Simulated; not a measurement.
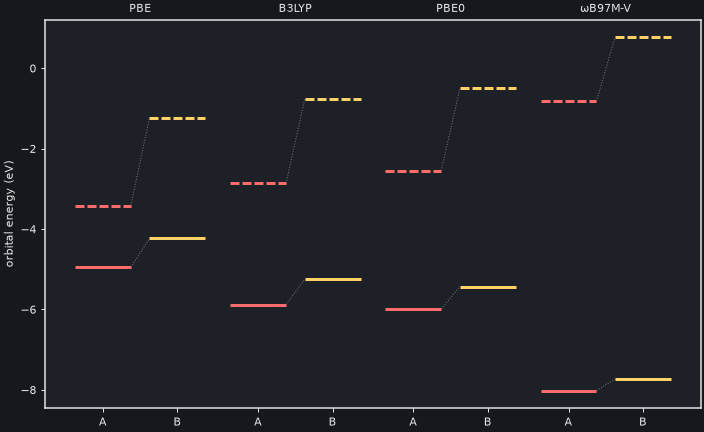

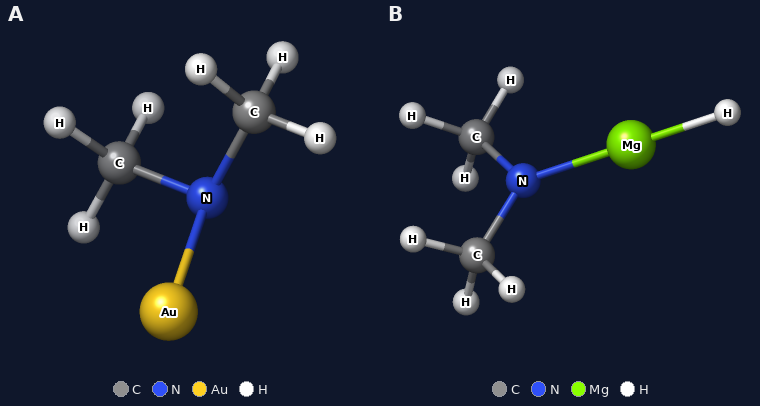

One change: A, C₂H₆AuN (SMILES C[N](C)[Au]), becomes B, C₂H₇MgN (SMILES C[N](C)[MgH]). Au on N is replaced by MgH. HOMO (solid) and LUMO (dashed) computed in def2-TZVPP at PBE0-D4/def2-TZVP geometries, both minima by their frequencies, gas phase. Empty levels above zero depend strongly on the basis.

### What does the change do to HOMO and LUMO?

PBE: the HOMO rises by 0.72 eV, the LUMO rises by 2.18 eV, and the separation goes from 1.54 to 3.00 eV. B3LYP: the HOMO rises by 0.62 eV, the LUMO rises by 2.09 eV, and the separation goes from 3.02 to 4.48 eV. PBE0: the HOMO rises by 0.56 eV, the LUMO rises by 2.05 eV, and the separation goes from 3.44 to 4.93 eV. ωB97M-V: the HOMO rises by 0.29 eV, the LUMO rises by 1.59 eV, and the separation goes from 7.20 to 8.50 eV.

### Do the functionals agree on the effect?

They agree on the direction for both levels; the HOMO shift lies between 0.29 and 0.72 eV and the LUMO shift between 1.59 and 2.18 eV, while the separations themselves differ by up to 5.7 eV between functionals.

Known limits of this run: core potentials past krypton; spin-orbit coupling is left out, and with Au it can shift these values.
